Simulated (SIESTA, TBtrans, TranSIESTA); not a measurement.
# Green-function transport: 4 layers of NaF(001) between Li(100) leads (relaxed at zero bias, lead layers held), part 2 of 3

Wanted: T(E) and the current-voltage curve of 4 layers of NaF(001) between Li(100) leads (relaxed at zero bias, lead layers held). The current runs along the third cell vector; the first and last atoms are layers of the leads.

SIESTA 5.4.2, TranSIESTA 5.4.2 and TBtrans 5.4.2; PBE, numerical atomic orbitals (DZP), PseudoDojo norm-conserving files converted to PSML; Green functions with half-infinite leads (the session's first sound run).

So far. Step 2 (Relaxing the channel): The path lists 8 of the run's 9 geometries; the energy of the last one is missing from the table. From the first geometry to the last the energy changes by -0.0315 eV. Step 3 (Bulk run of the lead): SIESTA lists orbital radii in bohr. The longest on the lead's atoms, 8.99 bohr, is 4.76 Å, so two such orbitals overlap up to 9.51 Å; the nearest atoms of layers two apart are 8.94 Å apart.

### 4. Self-consistent junction, 0 V

This step: PBE, numerical atomic orbitals (DZP), PseudoDojo norm-conserving files converted to PSML; open system by non-equilibrium Green functions (TranSIESTA 5.4.2).

System of this step: 4 layers of NaF(001) between Li(100) leads as built, then relaxed. The cell holds 20 atoms: 12 Li, 4 F and 4 Na. Its edges and angles: a = 3.440 Å, b = 3.440 Å, c = 29.670 Å, α = 90.0°, β = 90.0°, γ = 90.0°. Regions: left electrode layer, 4 atoms (4 Li); scattering region, 12 atoms (4 Li, 4 F and 4 Na); right electrode layer, 4 atoms (4 Li). The structure's axis is c.

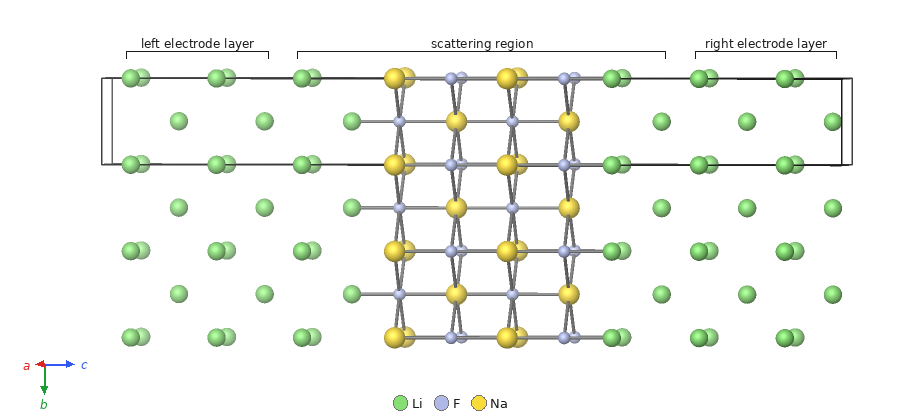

The cell of this step (lithium green, fluorine light blue, sodium yellow). 1×3×1 cells are drawn. Some periodic images of atoms are drawn too.

Now the junction itself. A periodic cycle gives a start, then the density is found from Green functions with open boundaries, summed on a complex contour that starts below the deepest valence shell.

DEV.fdf

```
SystemLabel DEV
NumberOfAtoms 20
NumberOfSpecies 3
%block ChemicalSpeciesLabel
  1 3 Li
  2 9 F
  3 11 Na
%endblock ChemicalSpeciesLabel
LatticeConstant 1.0 Ang
%block LatticeVectors
  3.440000 0.000000 0.000000
  0.000000 3.440000 0.000000
  0.000000 0.000000 29.670000
%endblock LatticeVectors
AtomicCoordinatesFormat Ang
%block AtomicCoordinatesAndAtomicSpecies
  0.000000 0.000000 0.860000 1
  1.720000 1.720000 2.580000 1
  0.000000 0.000000 4.300000 1
  1.720000 1.720000 6.020000 1
  -0.000000 -0.000000 7.725418 1
  1.720000 1.720000 9.520299 1
  1.720000 1.720000 11.427786 2
  0.000000 0.000000 11.441796 3
  -0.000000 0.000000 13.707050 2
  1.720000 1.720000 13.716717 3
  1.720000 1.720000 15.962951 2
  0.000000 0.000000 15.953284 3
  -0.000000 0.000000 18.242216 2
  1.720000 1.720000 18.228204 3
  0.000000 0.000000 20.149702 1
  1.720000 1.720000 21.944581 1
  0.000000 0.000000 23.650000 1
  1.720000 1.720000 25.370000 1
  0.000000 0.000000 27.090000 1
  1.720000 1.720000 28.810000 1
%endblock AtomicCoordinatesAndAtomicSpecies
XC.Functional GGA
XC.Authors PBE
PAO.BasisSize DZP
PAO.EnergyShift 0.01 Ry
PAO.SplitNorm 0.15
Mesh.Cutoff 300 Ry
ElectronicTemperature 300 K
Spin non-polarized
MaxSCFIterations 200
SCF.MustConverge true
SCF.DM.Tolerance 0.002
SCF.H.Tolerance 0.03 eV
TS.SCF.DM.Tolerance 0.0001
TS.SCF.H.Tolerance 2.205e-04 Ry
SCF.Mixer.Method Pulay
SCF.Mixer.Weight 0.05
SCF.Mixer.History 10
WriteMullikenPop 1
PAO.Polarization.NonPerturbative true
%block kgrid.MonkhorstPack
  8 0 0 0.0
  0 8 0 0.0
  0 0 2 0.0
%endblock kgrid.MonkhorstPack
%block TS.Elecs
  Left
  Right
%endblock TS.Elecs
%block TS.Elec.Left
  HS ELEC.TSHS
  DM-init bulk
  chemical-potential Left
  semi-inf-direction -A3
  electrode-position 1
  bulk true
  Eta 0.0001 eV
  Out-of-core true
  tbt.Out-of-core false
%endblock TS.Elec.Left
%block TS.Elec.Right
  HS ELEC.TSHS
  DM-init bulk
  chemical-potential Right
  semi-inf-direction +A3
  electrode-position end -1
  bulk true
  Eta 0.0001 eV
  Out-of-core true
  tbt.Out-of-core false
%endblock TS.Elec.Right
%block TS.ChemPots
  Left
  Right
%endblock TS.ChemPots
%block TS.ChemPot.Left
  mu V/2
  contour.eq
    begin
      C-Left
      T-Left
    end
%endblock TS.ChemPot.Left
%block TS.Contour.C-Left
  part circle
  from -80.0 eV + V/2 to -10 kT + V/2
  points 40
  method g-legendre
%endblock TS.Contour.C-Left
%block TS.Contour.T-Left
  part tail
  from prev to inf
  points 10
  method g-fermi
%endblock TS.Contour.T-Left
%block TS.ChemPot.Right
  mu -V/2
  contour.eq
    begin
      C-Right
      T-Right
    end
%endblock TS.ChemPot.Right
%block TS.Contour.C-Right
  part circle
  from -80.0 eV - V/2 to -10 kT - V/2
  points 40
  method g-legendre
%endblock TS.Contour.C-Right
%block TS.Contour.T-Right
  part tail
  from prev to inf
  points 10
  method g-fermi
%endblock TS.Contour.T-Right
TS.Elecs.Neglect.Principal true
TS.Contours.Eq.Pole 2.5 eV
%block TS.Contours.nEq
  neq
%endblock TS.Contours.nEq
%block TS.Contour.nEq.neq
  part line
  from -|V|/2 - 5 kT to |V|/2 + 5 kT
  delta 0.02 eV
  method mid-rule
%endblock TS.Contour.nEq.neq
Diag.ParallelOverK true
SaveElectrostaticPotential true
DM.UseSaveDM true
SolutionMethod transiesta
TS.Voltage 0 eV
TS.SCF.dQ.Converge false
TS.Contours.nEq.Eta 0.005 eV
```

Launch:

```sh
$ OMP_NUM_THREADS=1 mpirun -n 4 siesta DEV.fdf > main.scf0.out
```

The log of the run:

```text
[set-up: chosen lines alone; mixer, timer, moment and ruler lines and repeats of a warning are left out throughout]
                           *  WELCOME TO SIESTA  *
reinit: Reading from file DEV.fdf
reinit: System Label: DEV
Semicore shell(s) with  2 electrons included in the valence for Li
Semicore shell(s) with  8 electrons included in the valence for Na
# WARNING: This information might be incomplete!
siesta: System type = bulk
initatomlists: Number of atoms, orbitals, and projectors:     20   160   180
redata: Spin configuration                          = none
redata: Mesh Cutoff                                 =   300.0000 Ry
redata: Max. number of SCF Iter                     =      200
Total number of electrons:   100.000000
siesta: k-grid: Number of k-points = 77
Electrode: Left has very few k-points in the semi-infinite direction, at least 20 is recommended.
ts: Voltage                                         =    0.0000 Volts
ts: Electronic temperature                          =  300.000000 K
ts: Solution method                                 =    BTD
ts:           >> Electrodes <<
ts: >> Left
ts:   Semi-infinite direction for electrode         = negative wrt. E3
ts:   Chemical shift                                =    0.000000 eV
ts:   Electronic temperature                        =  300.000000 K
ts:   Bulk H, S in electrode region                 =    T
ts: >> Right
ts:   Semi-infinite direction for electrode         = positive wrt. E3
ts:   Chemical shift                                =    0.000000 eV
ts:   Electronic temperature                        =  300.000000 K
ts:   Bulk H, S in electrode region                 =    T
ts:            >> Residual contour <<
ts:    Number of poles                              =   16
ts:          >> Equilibrium contour <<
 Left principal cell is extending out with 64 elements:
    Atom 4 connects with atom 1
    Orbital 23 connects with orbital 5
    Hamiltonian value: |H(23,2357)|@R=2 =  0.223E-02 eV
    Overlap          :  S(23,2357)|@R=2 = -0.655E-05
 Right principal cell is extending out with 64 elements:
    Atom 1 connects with atom 4
    Orbital 5 connects with orbital 23
    Hamiltonian value: |H(5,3551)|@R=-2 =  0.223E-02 eV
    Overlap          :  S(5,3551)|@R=-2 = -0.655E-05
Attempting to read DM, EDM from TSDE file... Failed...
Attempting to read DM from file... Failed...
transiesta: Initialization run using siesta
InitMesh: MESH = 36 x 36 x 320 = 414720
InitMesh: Mesh cutoff (required, used) =   300.000   302.684 Ry
[...]
iscf     Eharris(eV)        E_KS(eV)     FreeEng(eV)     dDmax    Ef(eV) dHmax(eV)
   scf:    1    -9976.378263   -10009.004410   -10009.010242  0.715055 -5.877491 36.362983
   scf:    2    -9991.959372   -10010.537200   -10010.548817  0.062478 -6.458831 26.617892
   scf:    3   -10015.137336   -10015.678576   -10015.684459  0.032837 -6.036359  9.943582
   scf:    4   -10017.024381   -10016.614963   -10016.621565  0.050650 -5.985757  3.523696
   scf:    5   -10011.672532   -10015.323594   -10015.328123  0.050078 -6.031145 18.315865
   scf:    6   -10014.057017   -10016.772052   -10016.780926  0.060233 -6.158126  8.827356
   scf:    7   -10015.698563   -10016.283839   -10016.293474  0.004878 -6.134976 12.160545
   scf:    8   -10016.776321   -10016.540056   -10016.549366  0.003251 -6.120694 10.446981
   scf:    9   -10014.219932   -10016.695912   -10016.701667  0.031219 -6.008067  9.853271
   scf:   10   -10017.466371   -10017.226335   -10017.233347  0.018769 -6.085802  2.968623
   scf:   11   -10017.274605   -10017.307884   -10017.315657  0.008876 -6.100642  1.020937
   scf:   12   -10017.315379   -10017.313052   -10017.320687  0.001584 -6.096750  0.360439
   scf:   13   -10017.292438   -10017.308082   -10017.315457  0.001649 -6.084201  1.030849
   scf:   14   -10017.312189   -10017.310258   -10017.317690  0.000286 -6.085466  0.819951
   scf:   15   -10017.313931   -10017.313943   -10017.321564  0.000939 -6.089724  0.011685
SCF Convergence by DM+H criterion
max |DM_out - DM_in|         :     0.0009388546
max |H_out - H_in|      (eV) :     0.0116846357
SCF cycle converged after 15 iterations
[...]
*  WELCOME TO TRANSIESTA  *
[...]
transiesta: Initializing bulk DM in electrodes.
[...]
transiesta: Charge distribution, target =    100.00000
Total charge                  [Q]  :    100.00038
Device                        [D]  :     75.46192
Left                          [E1] :    11.30673
Left                 / device [C1] :     0.61586
Right                         [E2] :    11.30673
Right                / device [C2] :     0.61586
Other                         [O]  :      0.69327
Excess charge                [dQ]  :  3.78949E-04
ts-q:         D        E1        C1        E2        C2         dQ
ts-q:    75.566    11.307     0.633    11.307     0.630  0.136E+00
[...]
iscf     Eharris(eV)        E_KS(eV)     FreeEng(eV)     dDmax    Ef(eV) dHmax(eV)
ts-scf:    1   -10141.077070   -10139.689136   -10139.689136  0.082263 -6.089724  2.542061
ts-q:    75.706    11.307     0.625    11.307     0.649  0.287E+00
ts-scf:    2   -10140.497791   -10140.266416   -10140.266416  0.044228 -6.089724  4.388790
ts-q:    75.448    11.307     0.610    11.307    -0.011 -0.647E+00
ts-scf:    3   -10094.947657   -10123.193576   -10123.193576  0.473767 -6.089724 22.813310
ts-q:    75.388    11.307     0.413    11.307     0.572 -0.319E+00
ts-scf:    4   -10132.693272   -10133.540353   -10133.540353  0.397460 -6.089724  8.158908
[... further lines left out ...]
ts-q:    75.472    11.307     0.613    11.307     0.614  0.593E-02
ts-scf:    8   -10138.403964   -10138.002780   -10138.002780  0.017442 -6.089724  0.155045
ts-q:    75.460    11.307     0.604    11.307     0.615 -0.134E-01
ts-scf:    9   -10137.440934   -10137.733657   -10137.733657  0.006737 -6.089724  0.714328
ts-q:    75.468    11.307     0.609    11.307     0.614 -0.206E-02
ts-scf:   10   -10137.998544   -10137.862182   -10137.862182  0.004429 -6.089724  0.314602
ts-q:    75.496    11.307     0.622    11.307     0.619  0.438E-01
ts-scf:   11   -10138.821900   -10138.329890   -10138.329890  0.014968 -6.089724  0.589725
ts-q:    75.472    11.307     0.617    11.307     0.610  0.675E-02
ts-scf:   12   -10137.637207   -10138.001328   -10138.001328  0.010455 -6.089724  0.522168
ts-q:    75.459    11.307     0.612    11.307     0.608 -0.147E-01
ts-scf:   13   -10137.575317   -10137.798801   -10137.798801  0.006508 -6.089724  0.350065
ts-q:    75.468    11.307     0.614    11.307     0.612  0.632E-03
ts-scf:   14   -10138.104583   -10137.945638   -10137.945638  0.004463 -6.089724  0.147986
ts-q:    75.468    11.307     0.612    11.307     0.613 -0.305E-03
ts-scf:   15   -10137.922486   -10137.934681   -10137.934681  0.001549 -6.089724  0.024654
ts-q:    75.469    11.307     0.613    11.307     0.613  0.990E-03
ts-scf:   16   -10137.947945   -10137.940770   -10137.940770  0.000479 -6.089724  0.021336
ts-q:    75.467    11.307     0.612    11.307     0.612 -0.179E-02
ts-scf:   17   -10137.881967   -10137.912568   -10137.912568  0.000660 -6.089724  0.007917
ts-q:    75.467    11.307     0.612    11.307     0.612 -0.122E-02
ts-scf:   18   -10137.924218   -10137.918149   -10137.918149  0.000147 -6.089724  0.001052
ts-q:    75.468    11.307     0.612    11.307     0.612 -0.958E-03
ts-scf:   19   -10137.924267   -10137.921096   -10137.921096  0.000080 -6.089724  0.002935
SCF Convergence by DM+H criterion
max |DM_out - DM_in|         :     0.0000802496
max |H_out - H_in|      (eV) :     0.0029351929
     Q(TS) - Q(dev)          :    -0.0009583590
SCF cycle converged after 19 iterations
[...]
siesta: E_KS(eV) =           -10016.9635
[...]
Max    0.060071    constrained
[...]
Max    0.060071    constrained
[...]
transiesta: Charge distribution, target =    100.00000
Total charge                  [Q]  :     99.99904
Device                        [D]  :     75.46764
Left                          [E1] :    11.30673
Left                 / device [C1] :     0.61232
Right                         [E2] :    11.30673
Right                / device [C2] :     0.61235
Other                         [O]  :      0.69327
Excess charge                [dQ]  : -9.58359E-04
[...]
siesta: Final energy (eV):
siesta:  Band Struct. =   -3136.267498
siesta:       Kinetic =    6508.318622
siesta:       Hartree =   24825.495164
siesta:         Edftu =       0.000000
siesta:       Eso     =       0.000000
siesta:    Ext. field =       0.000000
siesta:         Exch. =   -1799.990633
siesta:         Corr. =    -103.782900
siesta:     Bulk bias =       0.000000
siesta:   Exch.-corr. =   -1903.773533
siesta:  Ion-electron =  -56939.088323
siesta:       Ion-ion =   17492.084569
siesta:       Ekinion =       0.000000
siesta: D3 dispersion =       0.000000
siesta:         Total =  -10016.963501
ts:         E-dN  =       0.000000
ts:     Band Stru =   -2236.829710
ts:       Kinetic =    5372.863792
ts:      Ion-elec =  -55924.591089
ts:         Total =  -10137.921096
siesta:         Fermi =      -6.089724
siesta: Atomic forces (eV/Ang):
siesta:      1   -0.000000    0.000000   -0.006545
siesta:      2   -0.000000    0.000000    0.028224
siesta:      3    0.000000   -0.000000   -0.021995
siesta:      4   -0.000000    0.000000   -0.057732
siesta:      5    0.000000   -0.000000    0.025560
siesta:      6    0.000000    0.000000    0.059731
siesta:      7    0.000000   -0.000000   -0.025992
siesta:      8   -0.000000   -0.000000   -0.035444
siesta:      9    0.000000   -0.000000   -0.018344
siesta:     10   -0.000000    0.000000    0.015230
siesta:     11    0.000000   -0.000000    0.017999
siesta:     12   -0.000000    0.000000   -0.014649
siesta:     13    0.000000   -0.000000    0.025655
siesta:     14   -0.000000   -0.000000    0.035233
siesta:     15    0.000000    0.000000   -0.060071
siesta:     16    0.000000   -0.000000   -0.025732
siesta:     17   -0.000000    0.000000    0.057672
siesta:     18    0.000000   -0.000000    0.022164
siesta:     19   -0.000000    0.000000   -0.027866
siesta:     20   -0.000000    0.000000    0.006891
siesta: ----------------------------------------
siesta:    Tot    0.000000   -0.000000   -0.000011
[...]
WARNING: BASIS_ENTHALPY and BASIS_HARRIS_ENTHALPY files are deprecated. They will be removed in future releases.
[...]
Mulliken Atomic Populations:
Atom #   charge [q] valence [e]  Species
     1     0.000120    2.999880  Li
     2    -0.003047    3.003047  Li
     3     0.010476    2.989524  Li
     4     0.032925    2.967075  Li
     5    -0.031127    3.031127  Li
     6     0.070201    2.929799  Li
     7    -0.405352    7.405352  F
     8     0.408750    8.591250  Na
     9    -0.437049    7.437049  F
    10     0.354611    8.645389  Na
    11    -0.437050    7.437050  F
    12     0.354609    8.645391  Na
    13    -0.405351    7.405351  F
    14     0.408756    8.591244  Na
    15     0.070202    2.929798  Li
    16    -0.031178    3.031178  Li
    17     0.032919    2.967081  Li
    18     0.010470    2.989530  Li
    19    -0.003046    3.003046  Li
    20     0.000120    2.999880  Li
--------------------
 Total     0.000958
[...]
Job completed
Job completed
```

It took 70 s on 4 MPI ranks of Arm Neoverse V1, shared host; peak memory 0.94 GiB.

This step gave:

| Property | Result |
| --- | --- |
| orbitals | 160 |
| excess charge of the open region | -9.58e-4 e |

The potential energy less E_F, planar mean oscillates, so the rows of the table below give means over windows of 1.76 Å about each position, cut where the curve ends. Its first 14 maxima inside the range that stand out by 2 % of the span (Å: eV): 1.8: 0.508, 3.4: 0.514, 5.1: 0.525, 6.9: 0.360, 8.6: 0.858, 10.4: -0.328, 12.5: -0.148, 14.8: -0.192, 17.1: -0.133, 19.3: -0.326, 21.0: 0.861, 22.8: 0.363, 24.5: 0.541, 26.2: 0.516. Its first 14 minima: 0.8: -1.63, 2.6: -1.63, 4.3: -1.62, 6.0: -1.66, 7.7: -1.61, 9.6: -2.14, 11.4: -12.7, 13.7: -12.8, 15.9: -12.8, 18.3: -12.7, 20.1: -2.14, 22.0: -1.61, 23.6: -1.66, 25.4: -1.62.

Electrostatic, planar mean. Potential energy less E_F, planar mean against z; means over each step:

| z (Å) | potential energy less E_F, planar mean (eV) |
| --- | --- |
| 0.88 | -0.440 |
| 2.64 | -0.445 |
| 4.40 | -0.440 |
| 6.16 | -0.505 |
| 7.92 | -0.336 |
| 9.68 | -0.944 |
| 11.44 | -5.51 |
| 13.20 | -4.89 |
| 14.96 | -2.79 |
| 16.72 | -3.82 |
| 18.48 | -5.40 |
| 20.24 | -0.775 |
| 22.00 | -0.405 |
| 23.76 | -0.475 |
| 25.52 | -0.441 |
| 27.28 | -0.446 |
| 29.04 | -0.655 |

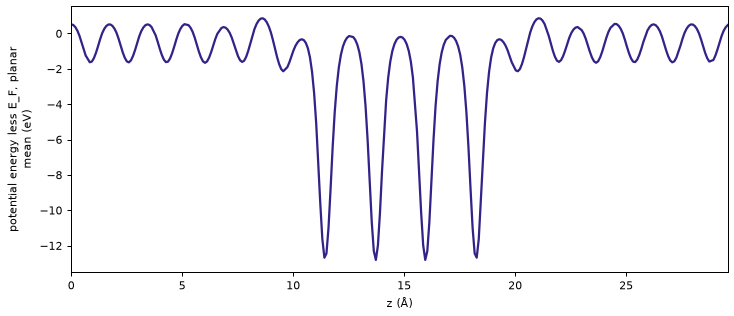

Potential energy less E_F, planar mean against z.

The open region is not held to a fixed charge; it ends 9.6e-4 electron under neutrality, which is small.

(Continued in part 3 of 3.)

[Logs are printed without paths, hosts, clocks, repeated set-up lines and the standing remarks that a program may print on its own settings, such as how far it seeks lower states.]

[Hosts, paths, dates, database ids (printed as entryN), source tags and the programs' standing remarks are cut or masked in the printed files.]

[The hand estimate by Mott's formula is printed only where it lies within 25 % of the full integral.]
